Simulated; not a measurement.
# ZrB₂/PtO₂/Zr, plane by plane

A film of PtO₂ between ZrB₂ and Zr, with empty space beyond the electrodes. The atoms were relaxed with PBE with D3(BJ) dispersion.

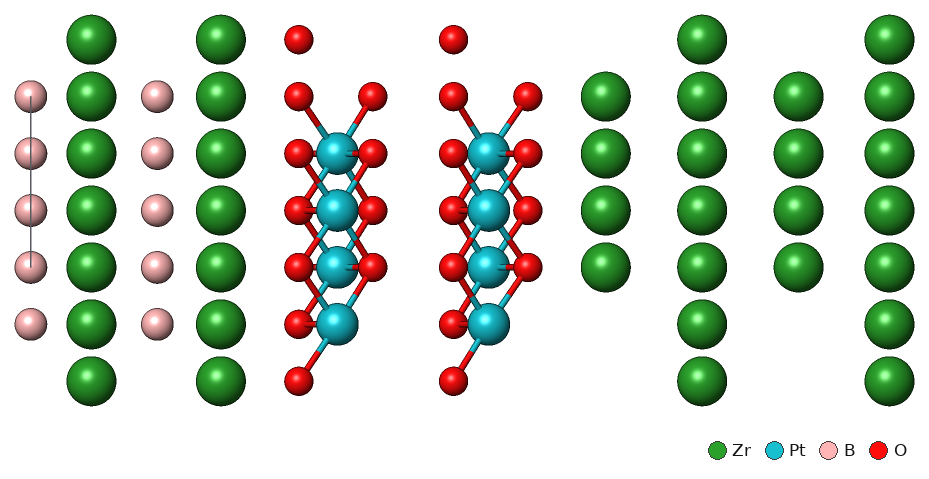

Left to right the picture shows four planes of ZrB₂, six planes that each hold Pt or O, and four planes of Zr. From its first to its last plane the PtO₂ film measures 6.27 Å. On both sides the electrode's nearest plane stands 2.14 Å away. To share one net in the plane, the materials are stretched (+) or compressed (−) along the interface: ZrB₂ by −1.9 % and Zr by −3.4 %.

| plane | atoms | distance to the next (Å) |
| --- | --- | --- |
| 1 | 2 B | 1.66 |
| 2 | 1 Zr | 1.81 |
| 3 | 2 B | 1.74 |
| 4 | 1 Zr | 2.14 |
| 5 | 1 O | 1.06 |
| 6 | 1 Pt | 0.97 |
| 7 | 1 O | 2.21 |
| 8 | 1 O | 0.97 |
| 9 | 1 Pt | 1.07 |
| 10 | 1 O | 2.14 |
| 11 | 1 Zr | 2.64 |
| 12 | 1 Zr | 2.64 |
| 13 | 1 Zr | 2.49 |
| 14 | 1 Zr |  |

Measured cost: 77 s on 4 threads of Arm Neoverse V1, shared host (relaxation of atoms, PBE+D3(BJ), Zr3B2PtO2, 16 atoms, k-mesh 8×8×1, cutoff 420 eV).
